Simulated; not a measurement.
**Run report: Be$_{2}$Ga, single-point calculation (part 1 of 2)**

System: Be$_{2}$Ga (I4/mcm, 6 atoms in the cell).
Method: DFT, r2SCAN, plane waves, PAW, spin-polarised.

The structure is a generated one, with these elements put on the sites of a known structure type; it need not be a known phase. Figures and captions count atoms from 1; the log counts them from 0 in places.

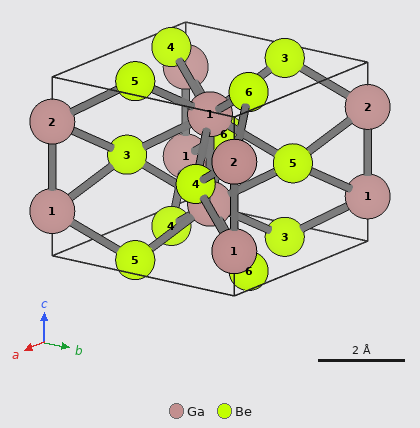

Figure 1. The input geometry (ball-and-stick view of the cell 2 times as large as that of the calculation, set on its symmetry axes, seen at an oblique angle; atoms are numbered from 1 in the order of the input). Near neighbours in the crystal (not all of them lie inside the picture): Ga has 8 Be at 2.26 Å and 2 Ga at 2.20 Å; Be has 4 Ga at 2.26 Å.

## Input
```yaml
crystal:
  lattice:
    - [-2.64266, 2.64266, 2.19782]
    - [2.64266, -2.64266, 2.19782]
    - [2.64266, 2.64266, -2.19782]
  atoms:
    - { symbol: Ga, position: [0.25, 0.25, 0.0], spin: -1.0 }
    - { symbol: Ga, position: [0.75, 0.75, 0.0], spin: -0.5 }
    - { symbol: Be, position: [0.6661, 0.1661, 0.8322], spin: 4.0 }
    - { symbol: Be, position: [0.1661, 0.3339, 0.5], spin: -1.0 }
    - { symbol: Be, position: [0.3339, 0.8339, 0.1678], spin: 4.0 }
    - { symbol: Be, position: [0.8339, 0.6661, 0.5], spin: 1.0 }
  symmetry: { tolerance: 0.0003 }
kpoints:
  mp_grid: { grid: [5, 5, 5], shift: [0, 0, 0] }
magnetization:
  spin_polarized: true
scf:
  occupations: { method: fermi_dirac }
hamiltonian:
  pseudopotentials: { kind: paw }
  xc: r2scan
basis:
  ecutwfc: 500
output:
  forces: true
  stress: true
  eigenvalues: true
  write_density: true
  write_potential: true
  elf: true
  volumetric_format: npy
```

Run on 1 thread of an x86-64 CPU, shared host.

Run as:
```bash
dft run input.yaml --threads 1 --pin off --max-ram 2560MiB --backend cpu --events-out ev --progress --plain --runs-dir out
```

## What the program printed
```
Engine: dft, x86_64-unknown-linux-gnu
Pseudopotentials: kind: paw
Pseudopotential: Ga, paw, valence charge 13, recommended cutoff 500 eV (meta_gga), Ga.paw
Pseudopotential: Be, paw, valence charge 2, recommended cutoff 500 eV (meta_gga), Be.paw
Functional definition: r2SCAN
  parameter k0 = 0.174
  parameter k1 = 0.065
  parameter a1 = 4.9479
  exchange = r2scan_x(k0 = k0, k1 = k1, a1 = a1)
  correlation = r2scan_c
Crystal: 6 atoms, lattice volume = 61.395 Å³
Basis set: ecut = 500 eV, 1553 PW (Γ), exchange–correlation on 128×128×128 points (64 copies of the dense FFT grid, shifted against one another)
Bands: 29, of which v1, the nominal top of the filled ones, is band 17 counted from 1 (16 counted from 0)
Symmetry: 2 space group operations
Space group: C2 (ITA 5), of the structure as read, at distance tolerance 1.2e-3 Å
Magnetic group: BNS 5.13 (UNI 20), of the structure as read, at distance tolerance 1.2e-3 Å
k-points: 39 of 125 (time reversal used)
Non-local potential: Ga, projectors of the file, l = 0: 2, l = 1: 2, l = 2: 3, l = 3: 1
Non-local potential: Be, projectors of the file, l = 0: 2, l = 1: 2, l = 2: 1
PAW form: soft (Blöchl's): semilocal exchange-correlation on the pseudo side does not see the compensation charge
PAW frozen core: Ga, regenerated for the run's functional (the file was generated under x = pbe(κ = 0.804, μ = 0.2195149727645171), c = pbe(β = 0.06672455060314922))
PAW frozen core: Be, regenerated for the run's functional (the file was generated under x = pbe(κ = 0.804, μ = 0.2195149727645171), c = pbe(β = 0.06672455060314922))
PAW one-centre angular grid: Ga, 590 points (default); XC on 160 Gauss nodes
PAW one-centre angular grid: Be, 302 points (default); XC on 255 of its mesh's 2635 points in the sphere
Initial density: superposition of atomic densities (chi_scale 0.1, normalization cell)
Starting moments: Σ|m| = 11.5 μB on 6 of 6 sites
Initial wavefunctions: pseudopotential atomic-orbital guess
Functional: x = r2scan, c = r2scan; τ floored in thin density (d = 2e-4 eV/Å³)
iter 1 solved again at ethr=2.31e-3 eV; its pass at ethr=3.10e-3 eV (dr2=7.85e-1 eV) is discarded
SCF iter   1: F=—  HF=-7946.807507 eV  |F-HF|=—  |Δ(HF+E_count)|=         —  Δρ=8.02e-2 (↑6.06e-2 ↓8.02e-2)  dr2=7.93e-1  dr2_τ=2.98e-2  dr2_m=2.63e0  M=0.901 μB ∫|m|=1.584 μB  β_m=0.30  ethr=2.31e-3  ⟨swp⟩=1.1  Hψ=15230  notcnv=0
preconditioner: auto → Kerker (q_TF=auto, 2.472 Å⁻¹)  [metal: Δε(μ)=0.102 eV  Ē_g=18.135 eV  σ=0.100 eV  W_gap=0.25  n_scr=16 (ndim 8)  ℏωp=27.6 eV  f_vac=0.000  D(μ)=1.12/eV (n_scr^D=4)]
spin=Collinear: Kerker preconditioning applied to the charge; magnetization (m = ρ↑ − ρ↓) channel mixes plain (no charge-response kernel on spin).
SCF iter   2: F=—  HF=-7947.505956 eV  |F-HF|=—  |Δ(HF+E_count)|=   6.98e-1  Δρ=5.60e-2 (↑4.69e-2 ↓5.60e-2)  dr2=3.89e-1  dr2_τ=2.09e-3  dr2_m=1.40e0  M=0.717 μB ∫|m|=1.321 μB  β_m=0.30  ethr=2.31e-3  ⟨swp⟩=3.0  Hψ=4491  notcnv=0  κ⁻¹=1.0e0(r=1)
SCF iter   3: F=—  HF=-7948.105161 eV  |F-HF|=—  |Δ(HF+E_count)|=   5.99e-1  Δρ=3.73e-2 (↑3.73e-2 ↓3.61e-2)  dr2=5.92e-2  dr2_τ=5.69e-4  dr2_m=7.41e-1  M=0.564 μB ∫|m|=1.095 μB  β_m=0.30  ethr=1.14e-3  ⟨swp⟩=3.0  Hψ=4392  notcnv=0  defer=122  κ⁻¹=4.6e-2(r=2)
SCF iter   4: F=—  HF=-7948.484634 eV  |F-HF|=—  |Δ(HF+E_count)|=   3.79e-1  Δρ=2.79e-2 (↑2.79e-2 ↓2.52e-2)  dr2=9.51e-3  dr2_τ=2.17e-4  dr2_m=3.94e-1  M=0.433 μB ∫|m|=0.916 μB  β_m=0.30  ethr=1.74e-4  ⟨swp⟩=2.2  Hψ=4340  notcnv=0  defer=180  κ⁻¹=1.3e-2(r=3)
SCF iter   5: F=—  HF=-7948.732189 eV  |F-HF|=—  |Δ(HF+E_count)|=   2.48e-1  Δρ=1.99e-2 (↑1.99e-2 ↓1.90e-2)  dr2=3.57e-3  dr2_τ=1.19e-4  dr2_m=2.12e-1  M=0.335 μB ∫|m|=0.772 μB  β_m=0.30  ethr=2.80e-5  ⟨swp⟩=2.1  Hψ=4306  notcnv=0  defer=193  κ⁻¹=1.0e-4(r=4)
SCF iter   6: F=—  HF=-7948.893480 eV  |F-HF|=—  |Δ(HF+E_count)|=   1.61e-1  Δρ=1.46e-2 (↑1.42e-2 ↓1.46e-2)  dr2=9.44e-4  dr2_τ=6.61e-5  dr2_m=1.16e-1  M=0.261 μB ∫|m|=0.652 μB  β_m=0.30  ethr=1.05e-5  ⟨swp⟩=2.1  Hψ=4050  notcnv=0  defer=187  κ⁻¹=3.8e-5(r=5)
SCF iter   7: F=—  HF=-7948.999925 eV  |F-HF|=—  |Δ(HF+E_count)|=   1.06e-1  Δρ=1.10e-2 (↑1.05e-2 ↓1.10e-2)  dr2=4.82e-4  dr2_τ=3.83e-5  dr2_m=6.49e-2  M=0.202 μB ∫|m|=0.554 μB  β_m=0.44  ethr=2.78e-6  ⟨swp⟩=2.6  Hψ=3829  notcnv=0  defer=187
Mixer restart at iter 7: flushing history
spin-set hold released at iteration 7 (site moments contracting): the magnetisation degrees of freedom join the quasi-Newton model from the next iteration; the mixer history was flushed
SCF iter   8: F=—  HF=-7949.098679 eV  |F-HF|=—  |Δ(HF+E_count)|=   9.88e-2  Δρ=7.20e-3 (↑6.53e-3 ↓7.20e-3)  dr2=1.13e-3  dr2_τ=2.59e-5  dr2_m=2.65e-2  M=0.137 μB ∫|m|=0.434 μB  β_m=0.41  ethr=1.42e-6  ⟨swp⟩=3.0  Hψ=4193  notcnv=0  defer=187  κ⁻¹=1.0e0(r=1)
SCF iter   9: F=—  HF=-7949.200084 eV  |F-HF|=—  |Δ(HF+E_count)|=   1.01e-1  Δρ=2.43e-3 (↑1.75e-3 ↓2.43e-3)  dr2=1.34e-3  dr2_τ=3.02e-6  dr2_m=2.38e-3  M=0.041 μB ∫|m|=0.228 μB  β_m=0.30  ethr=1.42e-6  ⟨swp⟩=3.1  Hψ=4745  notcnv=0  defer=186  κ⁻¹=6.0e-3(r=2)
SCF iter  10: F=—  HF=-7949.225845 eV  |F-HF|=—  |Δ(HF+E_count)|=   2.58e-2  Δρ=1.07e-3 (↑6.47e-4 ↓1.07e-3)  dr2=3.92e-4  dr2_τ=1.36e-6  dr2_m=3.98e-4  M=0.007 μB ∫|m|=0.112 μB  β_m=0.31  ethr=1.42e-6  ⟨swp⟩=2.9  Hψ=4687  notcnv=0  defer=184  κ⁻¹=6.0e-4(r=3)
SCF iter  11: F=—  HF=-7949.229285 eV  |F-HF|=—  |Δ(HF+E_count)|=   3.44e-3  Δρ=6.68e-4 (↑5.52e-4 ↓6.68e-4)  dr2=1.07e-4  dr2_τ=3.15e-7  dr2_m=1.98e-4  M=-0.003 μB ∫|m|=0.071 μB  β_m=0.30  ethr=1.15e-6  ⟨swp⟩=2.9  Hψ=3735  notcnv=0  defer=194  κ⁻¹=5.4e-4(r=4)
SCF iter  12: F=—  HF=-7949.231366 eV  |F-HF|=—  |Δ(HF+E_count)|=   2.08e-3  Δρ=3.08e-4 (↑2.88e-4 ↓3.08e-4)  dr2=1.22e-5  dr2_τ=6.63e-8  dr2_m=4.86e-5  M=-0.001 μB ∫|m|=0.040 μB  β_m=0.30  ethr=3.15e-7  ⟨swp⟩=2.9  Hψ=3582  notcnv=0  defer=194  κ⁻¹=7.9e-5(r=5)
SCF iter  13: F=—  HF=-7949.231951 eV  |F-HF|=—  |Δ(HF+E_count)|=   5.85e-4  Δρ=1.78e-4 (↑1.78e-4 ↓1.38e-4)  dr2=6.71e-6  dr2_τ=2.36e-8  dr2_m=1.36e-5  M=-0.001 μB ∫|m|=0.019 μB  β_m=0.30  ethr=3.59e-8  ⟨swp⟩=3.0  Hψ=4004  notcnv=0  defer=221  κ⁻¹=3.2e-5(r=6)
SCF iter  14: F=—  HF=-7949.232058 eV  |F-HF|=—  |Δ(HF+E_count)|=   1.07e-4  Δρ=1.14e-4 (↑1.14e-4 ↓9.10e-5)  dr2=2.09e-6  dr2_τ=1.79e-8  dr2_m=5.77e-6  M=-0.001 μB ∫|m|=0.013 μB  β_m=0.69  ethr=1.97e-8  ⟨swp⟩=2.2  Hψ=3420  notcnv=0  defer=221  κ⁻¹=1.8e-5(r=7)
SCF iter  15: F=—  HF=-7949.232146 eV  |F-HF|=—  |Δ(HF+E_count)|=   8.73e-5  Δρ=2.89e-5 (↑2.89e-5 ↓2.37e-5)  dr2=7.93e-7  dr2_τ=2.07e-9  dr2_m=2.93e-7  M=-0.000 μB ∫|m|=0.003 μB  β_m=0.46  ethr=6.15e-9  ⟨swp⟩=3.0  Hψ=3961  notcnv=0  defer=221  κ⁻¹=2.1e-6(r=8)
SCF iter  16: F=—  HF=-7949.232148 eV  |F-HF|=—  |Δ(HF+E_count)|=   2.46e-6  Δρ=1.65e-5 (↑1.65e-5 ↓1.51e-5)  dr2=1.89e-7  dr2_τ=4.31e-10  dr2_m=1.11e-7  M=-0.000 μB ∫|m|=0.002 μB  β_m=0.30  ethr=2.33e-9  ⟨swp⟩=2.3  Hψ=3083  notcnv=0  defer=221  κ⁻¹=1.7e-6(r=8)
SCF iter  17: F=—  HF=-7949.232150 eV  |F-HF|=—  |Δ(HF+E_count)|=   2.25e-6  Δρ=6.78e-6 (↑4.39e-6 ↓6.78e-6)  dr2=3.93e-8  dr2_τ=8.80e-11  dr2_m=1.30e-8  M=-0.000 μB ∫|m|=0.000 μB  β_m=1.20  ethr=2.94e-10  ⟨swp⟩=14.7  Hψ=15830  notcnv=0  κ⁻¹=1.2e-6(r=8)
SCF iter  18: F=—  HF=-7949.232150 eV  |F-HF|=—  |Δ(HF+E_count)|=   1.43e-7  Δρ=3.16e-6 (↑2.05e-6 ↓3.16e-6)  dr2=6.00e-9  dr2_τ=7.16e-11  dr2_m=2.72e-9  M=0.000 μB ∫|m|=0.000 μB  β_m=0.32  ethr=1.16e-10  ⟨swp⟩=7.6  Hψ=10750  notcnv=0  κ⁻¹=3.1e-6(r=8)
SCF iter  19: F=—  HF=-7949.232150 eV  |F-HF|=—  |Δ(HF+E_count)|=   3.69e-8  Δρ=1.49e-6 (↑1.31e-6 ↓1.49e-6)  dr2=1.05e-9  dr2_τ=1.36e-11  dr2_m=7.24e-10  M=0.000 μB ∫|m|=0.000 μB  β_m=0.30  ethr=1.76e-11  ⟨swp⟩=7.1  Hψ=9672  notcnv=0  κ⁻¹=1.4e-6(r=8)
SCF iter  20: F=—  HF=-7949.232150 eV  |F-HF|=—  |Δ(HF+E_count)|=   9.17e-9  Δρ=9.98e-7 (↑7.81e-7 ↓9.98e-7)  dr2=2.88e-10  dr2_τ=4.61e-12  dr2_m=3.60e-10  M=0.000 μB ∫|m|=0.000 μB  β_m=0.39  ethr=3.07e-12  ⟨swp⟩=6.2  Hψ=8805  notcnv=0  κ⁻¹=2.6e-6(r=8)
SCF iter  21: F=—  HF=-7949.232150 eV  |F-HF|=—  |Δ(HF+E_count)|=   5.40e-9  Δρ=4.42e-7 (↑4.42e-7 ↓3.71e-7)  dr2=2.96e-11  dr2_τ=1.57e-13  dr2_m=7.89e-11  M=0.000 μB ∫|m|=0.000 μB  β_m=0.41  ethr=1.00e-12  ⟨swp⟩=6.2  Hψ=8743  notcnv=0  κ⁻¹=1.5e-6(r=8)
SCF iter  22: F=-7949.232150 eV  HF=-7949.232150 eV  |F-HF|=8.82e-11  |Δ(HF+E_count)|=  6.65e-10  Δρ=2.74e-7 (↑2.74e-7 ↓1.72e-7)  dr2=1.81e-11  dr2_τ=7.92e-14  dr2_m=1.79e-11  M=0.000 μB ∫|m|=0.000 μB  ethr=1.00e-12  ⟨swp⟩=6.0  Hψ=8294  notcnv=0
SCF 1 converged in 22 iterations: F = -7949.232150 eV  dr2 = 1.81e-11
  greatest PAW one-centre occupation: 0.992 electrons in one spin orbital (limit 2), on the Ga atom at site 0 (counted from 0), in its partial waves of l = 2
```

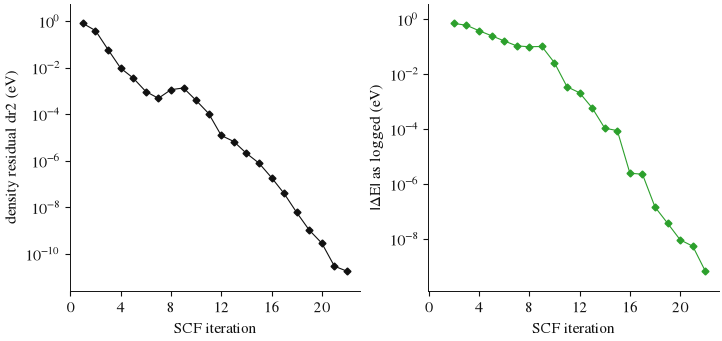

Figure 2. Convergence of the self-consistent field: density residual dr2 and size of the energy change against the SCF iteration. The residual comes down, with one marked jump up, by a factor of about 2.5, at step 8.

```
WARN: the starting moments were not kept: the SCF closed with an absolute magnetisation of 1.2e-5 μB, where they sum to 11.5 μB in size (6 sites). That is at most 0.1 of that sum. Measured as dr2_m measures the in/out step, that magnetisation stands 1.0e-11 eV from none, at or under the dr2_threshold of 1.0e-7 eV: it is no larger than a step whose dr2_m would equal this threshold. The system may hold no moment; this SCF shows only that its start led to no more than that. To try another start: raise the starting moments (crystal.atoms[].spin, magnetization.per_species, magnetization.initial_magnetization, or on a non-collinear deck that types none of these the spinor_matrix: blocks that start its atoms; where the total moment is fixed, keep their sum and leave initial_magnetization as it is; typed ones take the place of any that the run laid by itself, positive ones on a crystal's lanthanoids without a Hubbard term where scf.initial_density.shell_occupations: [] is typed) or, if the notice of its spin-set hold's release reads "site moments contracting" or "site moments show no strong build", lengthen the hold (scf.mixing.spin_hold: { on: { confirm: 4 } }). Each may lead to a state that holds a moment. A second SCF, from the converged charge density, with the starting moments and any scf.initial_density.shell_occupations laid on it anew, would have followed, and was not run: the deck does not ask for one (magnetization.retry_lost_moments is false, the default). To let it run, set magnetization.retry_lost_moments: true and run the deck again, where that key's refused combinations let it; where memory then withholds it, that run's warning says so.
this state was not tested for a lower state beside it, because the mixer in use, unlike msr1, does not test its closes by its own steps (another_mixer; see scf.mixing.algorithm and scf.lower_state_search)
SCF converged after 22 iterations
Magnetization: 0.0000 μB (17.0000 up, 17.0000 down)
```

Timing: the run behind this (6 atoms in its input) took 2 min on one thread (processor not recorded). The program was a development build.
